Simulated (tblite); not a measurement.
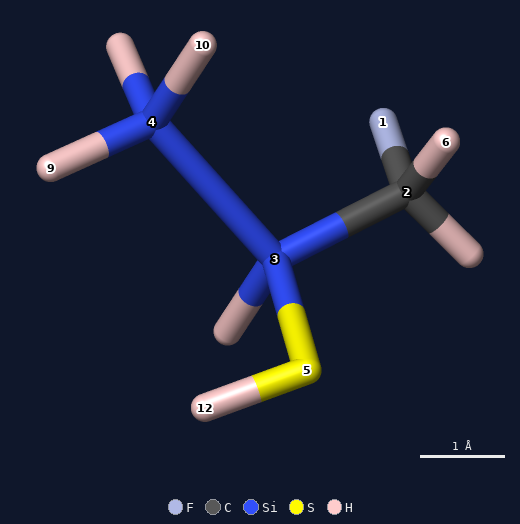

The input geometry (stick view, seen at a tilt; atoms are numbered from 1 in the order of the input). Bond lengths as drawn: C–F 1.34 Å, C–H 1.09 to 1.10 Å, C–Si 1.83 Å, H–S 1.31 Å, H–Si 1.42 to 1.57 Å, Si–Si 2.31 Å and S–Si 2.19 Å.

**Property calculation of CH$_{7}$FSSi$_{2}$**

CH$_{7}$FSSi$_{2}$, SMILES FC[SiH]([SiH3])S, computed with IPEA1-xTB, U-SCC, ddCPCM solvent (tblite 0.8.0).

The geometry: force field.

## Input (calc.py)
```python
import json
import numpy as np
from tblite.interface import Calculator
from tblite.interface import symbols_to_numbers

symbols = list(map(str, np.loadtxt("start.xyz", skiprows=2, usecols=0, dtype=str, ndmin=1)))
numbers = np.array(symbols_to_numbers(symbols))
positions = np.loadtxt("start.xyz", skiprows=2, usecols=(1, 2, 3), ndmin=2) / 0.52917721

def run(charge, uhf):
    tb = Calculator("IPEA1-xTB", numbers, positions, charge=charge, uhf=uhf)
    tb.add("spin-polarization", 1.0)
    tb.add("ddX-solvation", 78.4, "cpcm")
    return tb.singlepoint()

states = [[0, 0], [0, 2], [0, 4]]  # charge, unpaired electrons
runs = [run(q, n) for q, n in states]
e = np.array([x.get('energy') for x in runs])
for (q, n), x in zip(states, e):
    print(f"charge {q:+d}, {n} unpaired: E = {x:.8f} Eh, relative {(x - e[0]) * 627.5095:.4f} kcal/mol")
out = {k: np.asarray(runs[0].get(k)).tolist() for k in ("energy", "gradient", "charges", "dipole", "orbital-energies", "orbital-occupations")}
out.update(symbols=symbols, positions=(positions * 0.529177210903).tolist(), state_energies=e.tolist(), state_charges=[x.get("charges").tolist() for x in runs])
json.dump(out, open("results.json", "w"))
```

## File start.xyz
```
12
start geometry
F     -2.017100     1.011600     0.892300
C     -0.841100     1.507800     0.500500
Si    -0.080100     0.281800    -0.626900
Si     0.242700    -1.692100     0.533500
S      1.888200     1.010300    -1.250400
H     -0.258000     1.702200     1.411000
H     -0.960100     2.476600     0.010100
H     -0.795200     0.093500    -1.868700
H      0.925700    -2.669700    -0.246100
H      0.926000    -1.489400     1.825100
H     -1.165600    -2.294700     0.886200
H      2.211600     0.007000    -2.032700
```

Hardware: 1 thread of Arm Neoverse V2, 24 GiB of memory available, shared host.

Launched with:
```bash
python calc.py
```

## Log
```
------------------------------------------------------------
  cycle        total energy    energy error   density error
------------------------------------------------------------
      1     -19.30701427523  -1.9463487E+01   2.6955777E-01
      2     -19.34937297412  -4.2358699E-02   1.6070331E-01
      3     -19.34679701558   2.5759585E-03   3.5418748E-02
      4     -19.35099615584  -4.1991403E-03   1.1803964E-02
      5     -19.35201328770  -1.0171319E-03   2.5401147E-03
      6     -19.35206138013  -4.8092424E-05   7.3314348E-04
      7     -19.35206385414  -2.4740189E-06   1.2123081E-04
      8     -19.35206387069  -1.6547506E-08   3.6024421E-05
      9     -19.35206387789  -7.1948243E-09   9.6496689E-06
------------------------------------------------------------

 total:                                   0.126 sec
------------------------------------------------------------
  cycle        total energy    energy error   density error
------------------------------------------------------------
      1     -19.09911689552  -1.9255589E+01   2.9328659E-01
      2     -19.18313279610  -8.4015901E-02   1.9528446E-01
      3     -19.19024706526  -7.1142692E-03   1.1122281E-01
      4     -19.18615572359   4.0913417E-03   3.5570852E-02
      5     -19.20280291335  -1.6647190E-02   1.1603626E-02
      6     -19.20373755508  -9.3464173E-04   4.5019033E-03
      7     -19.20376270224  -2.5147166E-05   2.2774349E-03
      8     -19.20376535005  -2.6478061E-06   1.1338846E-03
      9     -19.20376810050  -2.7504475E-06   1.9653477E-04
     10     -19.20376811886  -1.8364364E-08   6.9960601E-05
     11     -19.20376813054  -1.1682019E-08   2.7978235E-05
     12     -19.20376813119  -6.4781958E-10   4.0186176E-06
------------------------------------------------------------

 total:                                   0.165 sec
------------------------------------------------------------
  cycle        total energy    energy error   density error
------------------------------------------------------------
      1     -18.93806674449  -1.9094539E+01   3.2240580E-01
      2     -18.93686570507   1.2010394E-03   2.5068469E-01
      3     -18.91286450480   2.4001200E-02   1.7461012E-01
      4     -19.00186560168  -8.9001097E-02   3.4227996E-02
      5     -19.00239472219  -5.2912052E-04   4.0002470E-02
      6     -19.00973576036  -7.3410382E-03   1.3313508E-02
      7     -19.01017493824  -4.3917787E-04   4.0561200E-03
      8     -19.01017906240  -4.1241616E-06   3.7692170E-03
      9     -19.01020794067  -2.8878273E-05   1.2435103E-03
     10     -19.01021317953  -5.2388586E-06   1.1605638E-03
     11     -19.01021709220  -3.9126721E-06   1.8058781E-04
     12     -19.01021714804  -5.5840353E-08   1.2810759E-04
     13     -19.01021718457  -3.6528068E-08   3.0099592E-05
     14     -19.01021718816  -3.5863366E-09   8.8413345E-06
------------------------------------------------------------

 total:                                   0.193 sec
charge +0, 0 unpaired: E = -19.35206388 Eh, relative 0.0000 kcal/mol
charge +0, 2 unpaired: E = -19.20376813 Eh, relative 93.0570 kcal/mol
charge +0, 4 unpaired: E = -19.01021719 Eh, relative 214.5120 kcal/mol
```

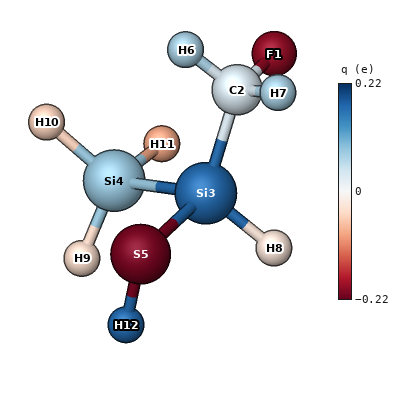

Mulliken charges, as the colour of each atom (ball-and-stick view, seen at a tilt; atoms are numbered from 1 in the order of the input). By element: F −0.19, C +0.03, Si +0.08 to +0.17, S −0.21 and H −0.08 to +0.17 e.

## Key numbers

- outcome: converged
- total energy: −19.352064 hartree
- basis functions: 51
- largest force: 3.423 eV/Å
- HOMO: −11.15 eV
- LUMO: −7.02 eV
- dipole moment: 2.45 D
- wall time: 0.62 s
- peak memory: 0.11 GiB
